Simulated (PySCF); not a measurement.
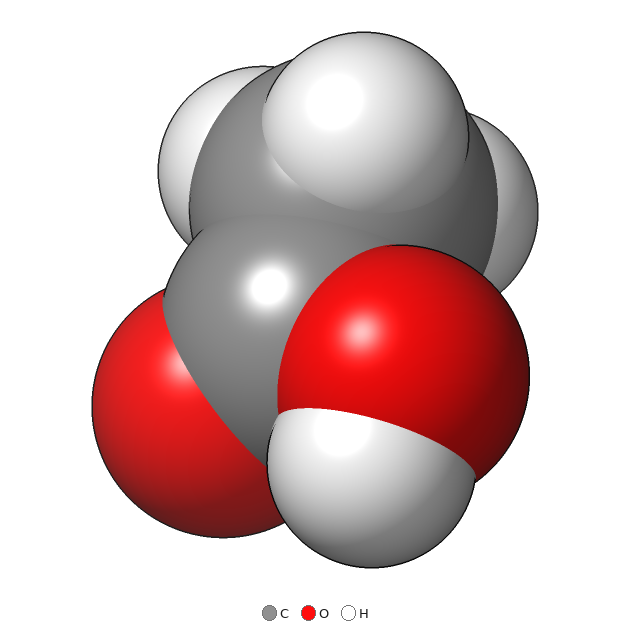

Computed geometry: PBE0-D3(BJ)/def2-SVP optimisation. No frequency run is at hand to confirm it as a minimum.

Draw it as a skeletal formula.

SMILES: CC(=O)O

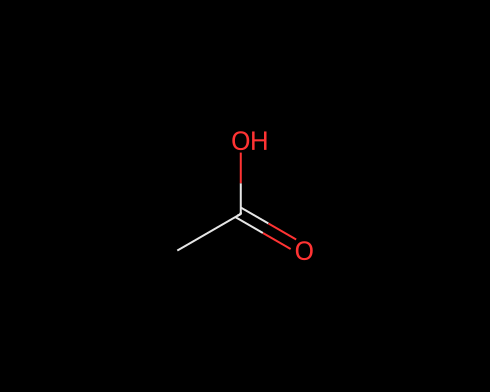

Timing: the PBE0-D3(BJ)/def2-SVP geometry optimisation behind this (8 atoms in its input) took 9.2 s of wall time on one thread of Arm Neoverse V1, with a peak memory of 0.31 GiB. The host was shared with other jobs.
